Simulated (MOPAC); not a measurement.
## Run report: C2H6F2GeO, frequency calculation (part 1 of 3)

- system: C2H6F2GeO, SMILES CC[O][GeH]([F])[F]
- method: PM6-D3H4, closed shell, dispersion D3H4 (MOPAC 23.2.5)

The geometry was optimised with PM6-D3H4.

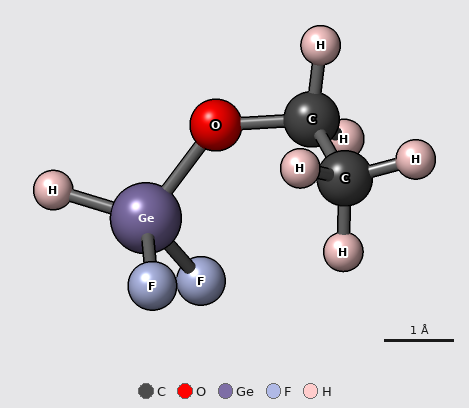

**Figure 1.** The structure (ball-and-stick view, seen at a tilt). Sticks mark near contacts.

Input file (input.mop)
```
FORCE THERMO(200,600,200) PM6-D3H4 AUX(PRECISION=6) T=10M THREADS=1
C2H6F2GeO
CC[O][GeH]([F])[F]
C     -0.623895 1    -1.128858 1     0.660510 1
C      0.727733 1    -0.591458 1     0.210080 1
O      0.708721 1     0.814625 1     0.003944 1
Ge    -0.294800 1     1.801061 1    -1.011334 1
F     -0.322799 1     0.980951 1    -2.530751 1
F     -1.912824 1     1.646027 1    -0.426694 1
H     -0.509164 1    -2.166269 1     1.045207 1
H     -1.352165 1    -1.140943 1    -0.183990 1
H     -1.039921 1    -0.485730 1     1.471545 1
H      1.062325 1    -1.064070 1    -0.743149 1
H      1.495509 1    -0.689577 1     1.018332 1
H      0.182175 1     3.181555 1    -1.055844 1
```

Launch command:
```bash
mopac input.mop
```

The program's output
```
MOPAC v23.2.5
PM6-D3H4 CALCULATION RESULTS

 *  PM6-D3H4   - CORRECT DISPERSION AND HYDROGEN BOND TERMS USING THE D3H4 METHOD
 *  FORCE      - FORCE CALCULATION SPECIFIED
 *  THREADS=1  - MULTI-THREADING NOT USED
 *  AUX        - OUTPUT AUXILIARY INFORMATION
 *  THERMO     - THERMODYNAMIC QUANTITIES TO BE CALCULATED
FORCE THERMO(200,600,200) PM6-D3H4 AUX(PRECISION=6) T=10M THREADS=1
 C2H6F2GeO
 CC[O][GeH]([F])[F]
   ATOM   CHEMICAL          X               Y               Z
  NUMBER   SYMBOL      (ANGSTROMS)     (ANGSTROMS)     (ANGSTROMS)

     1       C         -0.62389500  *  -1.12885800  *   0.66051000  *
     2       C          0.72773300  *  -0.59145800  *   0.21008000  *
     3       O          0.70872100  *   0.81462500  *   0.00394400  *
     4      Ge         -0.29480000  *   1.80106100  *  -1.01133400  *
     5       F         -0.32279900  *   0.98095100  *  -2.53075100  *
     6       F         -1.91282400  *   1.64602700  *  -0.42669400  *
     7       H         -0.50916400  *  -2.16626900  *   1.04520700  *
     8       H         -1.35216500  *  -1.14094300  *  -0.18399000  *
     9       H         -1.03992100  *  -0.48573000  *   1.47154500  *
    10       H          1.06232500  *  -1.06407000  *  -0.74314900  *
    11       H          1.49550900  *  -0.68957700  *   1.01833200  *
    12       H          0.18217500  *   3.18155500  *  -1.05584400  *

          CARTESIAN COORDINATES

    NO.       ATOM           X           Y           Z

     1         C         -0.6239     -1.1289      0.6605
     2         C          0.7277     -0.5915      0.2101
     3         O          0.7087      0.8146      0.0039
     4        Ge         -0.2948      1.8011     -1.0113
     5         F         -0.3228      0.9810     -2.5308
     6         F         -1.9128      1.6460     -0.4267
     7         H         -0.5092     -2.1663      1.0452
     8         H         -1.3522     -1.1409     -0.1840
     9         H         -1.0399     -0.4857      1.4715
    10         H          1.0623     -1.0641     -0.7431
    11         H          1.4955     -0.6896      1.0183
    12         H          0.1822      3.1816     -1.0558

           Empirical Formula: C2 H6 O Ge F2  =    12 atoms

      MOLECULAR POINT GROUP   :   C1

      RHF CALCULATION, NO. OF DOUBLY OCCUPIED LEVELS = 19

          HEAT OF FORMATION =    -197.770493 KCALS/MOLE

          CARTESIAN COORDINATE DERIVATIVES

   NUMBER  ATOM         X            Y            Z

     1       C     -0.003913     0.008449     0.003847
     2       C     -0.013372     0.005051     0.006680
     3       O     -0.000174     0.006790     0.003912
     4      Ge      0.014999     0.001518    -0.010874
     5       F     -0.006153     0.005791     0.017097
     6       F     -0.005122     0.001686    -0.004817
     7       H     -0.000112     0.011299     0.000754
     8       H      0.007164    -0.007165     0.012750
     9       H      0.000724    -0.015484    -0.017929
    10       H      0.000566    -0.001646    -0.007698
    11       H      0.007973    -0.010317    -0.000231
    12       H     -0.002580    -0.005971    -0.003491

 DIPOLE           X         Y         Z       TOTAL
 POINT-CHG.     2.208     0.499     1.731     2.850
 HYBRID        -0.515    -0.201    -0.216     0.593
 SUM            1.693     0.299     1.515     2.292

          GRADIENT NORM =   0.04915

          MOLECULAR WEIGHT =  156.66

          ROTATIONAL CONSTANTS IN CM(-1)

          A =    0.12010353   B =    0.05785026   C =    0.05223945

           PRINCIPAL MOMENTS OF INERTIA IN UNITS OF 10**(-40)*GRAM-CM**2

          A =      233.0718   B =      483.8829   C =      535.8546

          ORIENTATION OF MOLECULE IN FORCE CALCULATION

    NO.       ATOM         X         Y         Z

     1          C      -1.4624   -1.9884    0.9512
     2          C       0.0603   -1.9884    0.9512
     3          O       0.6006   -0.6739    0.9512
     4         Ge       0.3583    0.6546   -0.1384
     5          F       0.4935   -0.0395   -1.7138
     6          F      -1.3056    1.1044   -0.0250
     7          H      -1.8405   -3.0047    1.1996
     8          H      -1.8633   -1.6936   -0.0468
     9          H      -1.8446   -1.2645    1.7091
    10          H       0.4725   -2.5187    0.0608
    11          H       0.4681   -2.3988    1.9092
    12          H       1.2821    1.7516    0.1417

    FIRST DERIVATIVES WILL BE USED IN THE CALCULATION OF SECOND DERIVATIVES

          ESTIMATED TIME TO COMPLETE CALCULATION =        0.84 SECONDS

    FOR POINT-GROUP C1   THERE ARE   1 UNIQUE SYMMETRY FUNCTIONS.

 STEP:   1 TIME =     0.01 SECS, INTEGRAL =      0.01 TIME LEFT:    599.98
 STEP:   2 TIME =     0.01 SECS, INTEGRAL =      0.02 TIME LEFT:    599.97
 STEP:   3 TIME =     0.01 SECS, INTEGRAL =      0.02 TIME LEFT:    599.96
 STEP:   4 TIME =     0.01 SECS, INTEGRAL =      0.03 TIME LEFT:    599.96
 STEP:   5 TIME =     0.01 SECS, INTEGRAL =      0.04 TIME LEFT:    599.95
 STEP:   6 TIME =     0.01 SECS, INTEGRAL =      0.05 TIME LEFT:    599.94
 STEP:   7 TIME =     0.01 SECS, INTEGRAL =      0.05 TIME LEFT:    599.93
 STEP:   8 TIME =     0.00 SECS, INTEGRAL =      0.06 TIME LEFT:    599.93
 STEP:   9 TIME =     0.00 SECS, INTEGRAL =      0.06 TIME LEFT:    599.93
 STEP:  10 TIME =     0.00 SECS, INTEGRAL =      0.07 TIME LEFT:    599.92
 STEP:  11 TIME =     0.01 SECS, INTEGRAL =      0.07 TIME LEFT:    599.91
 STEP:  12 TIME =     0.00 SECS, INTEGRAL =      0.08 TIME LEFT:    599.91
 STEP:  13 TIME =     0.01 SECS, INTEGRAL =      0.09 TIME LEFT:    599.90
 STEP:  14 TIME =     0.00 SECS, INTEGRAL =      0.09 TIME LEFT:    599.90
 STEP:  15 TIME =     0.00 SECS, INTEGRAL =      0.09 TIME LEFT:    599.89
 STEP:  16 TIME =     0.01 SECS, INTEGRAL =      0.10 TIME LEFT:    599.89
 STEP:  17 TIME =     0.00 SECS, INTEGRAL =      0.11 TIME LEFT:    599.88
 STEP:  18 TIME =     0.00 SECS, INTEGRAL =      0.11 TIME LEFT:    599.88
 STEP:  19 TIME =     0.00 SECS, INTEGRAL =      0.11 TIME LEFT:    599.88
 STEP:  20 TIME =     0.01 SECS, INTEGRAL =      0.12 TIME LEFT:    599.87
 STEP:  21 TIME =     0.01 SECS, INTEGRAL =      0.13 TIME LEFT:    599.86
 STEP:  22 TIME =     0.01 SECS, INTEGRAL =      0.14 TIME LEFT:    599.85
 STEP:  23 TIME =     0.01 SECS, INTEGRAL =      0.14 TIME LEFT:    599.84
 STEP:  24 TIME =     0.01 SECS, INTEGRAL =      0.15 TIME LEFT:    599.84
 STEP:  25 TIME =     0.00 SECS, INTEGRAL =      0.16 TIME LEFT:    599.83
 STEP:  26 TIME =     0.00 SECS, INTEGRAL =      0.16 TIME LEFT:    599.83
 STEP:  27 TIME =     0.01 SECS, INTEGRAL =      0.17 TIME LEFT:    599.82
 STEP:  28 TIME =     0.00 SECS, INTEGRAL =      0.17 TIME LEFT:    599.82
 STEP:  29 TIME =     0.01 SECS, INTEGRAL =      0.18 TIME LEFT:    599.81
 STEP:  30 TIME =     0.01 SECS, INTEGRAL =      0.19 TIME LEFT:    599.80
 STEP:  31 TIME =     0.01 SECS, INTEGRAL =      0.20 TIME LEFT:    599.79
 STEP:  32 TIME =     0.01 SECS, INTEGRAL =      0.20 TIME LEFT:    599.79
 STEP:  33 TIME =     0.01 SECS, INTEGRAL =      0.21 TIME LEFT:    599.78
 STEP:  34 TIME =     0.01 SECS, INTEGRAL =      0.22 TIME LEFT:    599.77
 STEP:  35 TIME =     0.00 SECS, INTEGRAL =      0.22 TIME LEFT:    599.77
 STEP:  36 TIME =     0.00 SECS, INTEGRAL =      0.23 TIME LEFT:    599.76

(To convert to Hartree/Bohr^2, multiply by (10^(-21) x N x a0^2)/(4.184 x 627.51) =  0.0642)

           FORCE MATRIX IN MILLIDYNES/ANGSTROM

                  C  1       C  2       O  3      Ge  4       F  5       F  6
 ------------------------------------------------------------------------------
     C    1  11.440527
     C    2   3.484913  11.593433
     O    3   0.917190   3.659461   7.939557
    Ge    4   0.136295   0.677567   3.253212   9.160552
     F    5   0.036139   0.073822   0.178807   3.448920   3.765330
     F    6   0.065222   0.079608   0.178989   3.436962   0.171886   3.756152
     H    7   3.365904   0.602019   0.071947   0.016184   0.005496   0.005618
     H    8   3.366020   0.626227   0.047222   0.075125   0.015112   0.019285
     H    9   3.365028   0.637760   0.056725   0.059993   0.008309   0.015332
     H   10   0.594264   3.241657   0.775356   0.081880   0.010428   0.005662
     H   11   0.590458   3.219864   0.818954   0.058519   0.014399   0.013769
     H   12   0.011542   0.078311   0.229917   3.237534   0.221407   0.228691

                  H  7       H  8       H  9       H 10       H 11       H 12
 ------------------------------------------------------------------------------
     H    7   4.287020
     H    8   0.575271   4.270826
     H    9   0.571228   0.571540   4.277541
     H   10   0.019542   0.026379   0.050647   4.187297
     H   11   0.025814   0.050366   0.020947   0.533540   4.206989
     H   12   0.001453   0.003543   0.003134   0.006252   0.022533   3.563647

          HEAT OF FORMATION =    -197.770493 KCALS/MOLE

          ZERO POINT ENERGY      48.333 KCAL/MOL

           NORMAL COORDINATE ANALYSIS (Total motion = 1 Angstrom)

   Root No.       1         2         3         4         5         6         7         8

                 1 A       2 A       3 A       4 A       5 A       6 A       7 A       8 A

                  31.9     104.5     136.2     163.0     182.1     198.1     246.5     445.7

           1   -0.0164    0.0183    0.0034   -0.0333    0.0137   -0.0030    0.0318   -0.0518
           2    0.0095   -0.0567   -0.0805   -0.0558    0.0003   -0.0195    0.0610   -0.0516
           3    0.0899    0.0189    0.0320    0.0107    0.0036    0.0020   -0.0170    0.0014
           4   -0.0161    0.0182    0.0028   -0.0327    0.0137   -0.0026    0.0315   -0.0434
           5   -0.0135   -0.0105   -0.0195    0.0275   -0.0234   -0.0018    0.0222    0.0595
           6   -0.0373   -0.0592    0.0689   -0.0059    0.0147   -0.0245   -0.0439   -0.0110
           7   -0.0036   -0.0350   -0.0448   -0.0910    0.0277   -0.0250    0.0015    0.0978
           8   -0.0186    0.0125   -0.0037    0.0509   -0.0326    0.0085    0.0389    0.0112
           9   -0.0214    0.0171    0.0130    0.0256   -0.0597    0.0137    0.1073    0.0187
          10   -0.0019   -0.0013    0.0041    0.0099   -0.0308    0.0102   -0.0191   -0.0024
          11    0.0016    0.0088   -0.0123    0.0129   -0.0037    0.0057   -0.0433   -0.0049
          12    0.0028    0.0033   -0.0060   -0.0380   -0.0055    0.0024   -0.0035    0.0019
          13    0.0488   -0.0097   -0.0090    0.0789    0.0820   -0.0210    0.0241    0.0047
          14    0.0384   -0.0597    0.0775   -0.0215   -0.0234    0.0003    0.0343    0.0031
          15   -0.0089    0.0325   -0.0463   -0.0193    0.0133    0.0023   -0.0387   -0.0067
          16   -0.0119    0.0131    0.0221    0.0074   -0.0066    0.0055    0.0006   -0.0014
          17   -0.0272    0.0689    0.0540   -0.0472    0.0817   -0.0135    0.0337    0.0109
          18   -0.0296   -0.0271   -0.0221    0.1438    0.0405   -0.0059    0.0142   -0.0031
          19   -0.0117    0.0607    0.0381    0.0274   -0.0071    0.0079    0.0018    0.0810
          20    0.0114   -0.0887   -0.0968   -0.0913    0.0476    0.0402    0.0811   -0.1015
          21    0.1045   -0.0484    0.0181   -0.0436    0.1655    0.2598    0.0175    0.0219
          22   -0.0952   -0.0409    0.0188   -0.0606    0.0286   -0.0214    0.0137   -0.0996
          23    0.0337    0.0189   -0.0891   -0.0164   -0.1500   -0.2554    0.0498   -0.1229
          24    0.1289    0.0651    0.0233    0.0342   -0.0461   -0.0593   -0.0124    0.0014
          25    0.0598    0.0397   -0.0440   -0.0612    0.0191    0.0075    0.0756   -0.1397
          26    0.0032   -0.1298   -0.0971   -0.1169    0.1252    0.1599    0.0903   -0.0951
          27    0.1342    0.0993    0.0238    0.0554   -0.1120   -0.1618   -0.0200   -0.0071
          28   -0.0973   -0.0100    0.0442   -0.0169    0.0150   -0.0087    0.0138   -0.0643
          29    0.0177    0.0666   -0.0495    0.0639   -0.0756    0.0308    0.1219    0.0681
          30   -0.0932   -0.1178    0.1060   -0.0201    0.0462   -0.0460   -0.1104   -0.0308
          31    0.0573    0.0803   -0.0053   -0.0055    0.0027    0.0193    0.0479   -0.0483
          32   -0.0597   -0.0672    0.0453    0.0254    0.0259   -0.0242   -0.0942    0.0167
          33   -0.0882   -0.1100    0.1009   -0.0177    0.0406   -0.0434   -0.1023   -0.0244
          34   -0.0245    0.0218    0.0442    0.0057   -0.0242    0.0134   -0.0217   -0.0339
          35    0.0092   -0.0059   -0.0569    0.0275   -0.0129    0.0030   -0.0260    0.0505
          36    0.0481   -0.0157    0.0411   -0.0821    0.0189   -0.0022   -0.0338   -0.0941

   Root No.       9        10        11        12        13        14        15        16

                 9 A      10 A      11 A      12 A      13 A      14 A      15 A      16 A

                 585.5     605.8     607.9     651.9     677.4     851.3     967.5    1095.1

           1   -0.0145   -0.0083   -0.0058   -0.0022   -0.0035    0.0013    0.0332    0.0075
           2   -0.0151   -0.0042   -0.0015   -0.0029   -0.0003    0.0040    0.0596   -0.0036
           3    0.0011   -0.0011   -0.0017   -0.0001    0.0008    0.0153   -0.0019   -0.0529
           4   -0.0097   -0.0024    0.0002   -0.0008   -0.0009    0.0016   -0.0003   -0.0075
           5   -0.1065    0.0116    0.0034   -0.0292   -0.0058    0.0032    0.0228    0.0065
           6    0.0255    0.0009    0.0039    0.0033    0.0023    0.0377   -0.0038    0.0704
           7    0.0436    0.0205    0.0285   -0.0036    0.0004   -0.0039   -0.0257   -0.0023
           8   -0.0727   -0.0017   -0.0120   -0.0117   -0.0018   -0.0015   -0.0614   -0.0029
           9    0.1070    0.0240    0.0271    0.0099    0.0062   -0.0124    0.0156   -0.0166
          10    0.0053    0.0102   -0.0347   -0.0241   -0.0258    0.0004    0.0001    0.0004
          11    0.0372   -0.0082    0.0203   -0.0063    0.0166   -0.0006    0.0043    0.0001
          12   -0.0206   -0.0376   -0.0073   -0.0278    0.0209    0.0001   -0.0027    0.0003
          13    0.0036   -0.0165    0.0070   -0.0077   -0.0027    0.0000   -0.0002   -0.0001
          14   -0.0108    0.0220   -0.0044    0.0646   -0.0529    0.0004   -0.0002   -0.0003
          15   -0.0255    0.0791    0.0028    0.1259   -0.1046    0.0004   -0.0003   -0.0004
          16   -0.0378   -0.0207    0.0822    0.1154    0.1295    0.0000   -0.0008   -0.0001
          17    0.0106    0.0096   -0.0376   -0.0229   -0.0204    0.0001    0.0001    0.0001
          18    0.0036    0.0111   -0.0055   -0.0102   -0.0024    0.0002    0.0001   -0.0002
          19   -0.1325    0.0147    0.0060   -0.0438   -0.0088   -0.0272    0.3660    0.0574
          20    0.0302   -0.0123   -0.0067    0.0139    0.0013   -0.0052   -0.0850   -0.0006
          21   -0.0070    0.0018   -0.0027   -0.0017   -0.0005   -0.0748    0.0116    0.0525
          22    0.0388   -0.0161   -0.0009    0.0094    0.0011    0.1914   -0.0709   -0.2159
          23    0.0287   -0.0132   -0.0136    0.0162   -0.0005   -0.0086   -0.0788    0.0028
          24   -0.0076    0.0012   -0.0055    0.0014   -0.0010   -0.0788    0.0065    0.0572
          25    0.0482   -0.0207   -0.0158    0.0287   -0.0016   -0.1686   -0.1671    0.1893
          26    0.0277   -0.0112   -0.0091    0.0123   -0.0002   -0.0042   -0.0712    0.0073
          27   -0.0056   -0.0015   -0.0026    0.0030    0.0009   -0.0790    0.0021    0.0512
          28   -0.0226   -0.0139   -0.0174    0.0036   -0.0006   -0.1653   -0.0382   -0.0682
          29   -0.0588    0.0205    0.0249   -0.0305   -0.0077    0.0852   -0.0611    0.1480
          30   -0.0028   -0.0104   -0.0195    0.0094    0.0047   -0.1088    0.0194   -0.0644
          31   -0.0375   -0.0140   -0.0085   -0.0070   -0.0061    0.1763   -0.0504    0.0544
          32   -0.1832   -0.0287   -0.0553   -0.0232   -0.0035   -0.1042   -0.0350   -0.1570
          33   -0.0026   -0.0121   -0.0200    0.0071    0.0052   -0.1018    0.0074   -0.0471
          34   -0.0365   -0.1796    0.4700   -0.1945   -0.4690   -0.0095   -0.0137   -0.0076
          35    0.0837   -0.0216   -0.4467    0.2436    0.3030    0.0084    0.0173    0.0059
          36   -0.0947    0.6488    0.1658   -0.3916    0.3663   -0.0066   -0.0254   -0.0067

   Root No.      17        18        19        20        21        22        23        24

                17 A      18 A      19 A      20 A      21 A      22 A      23 A      24 A

                1133.2    1152.3    1175.0    1322.5    1342.6    1353.3    1361.0    1397.6
```

The MOPAC run behind this (12 atoms in its input) needed 0.34 s (wall time) on one thread of AMD EPYC 7R43 (Zen 3). The host was shared with other jobs, which can slow a run.
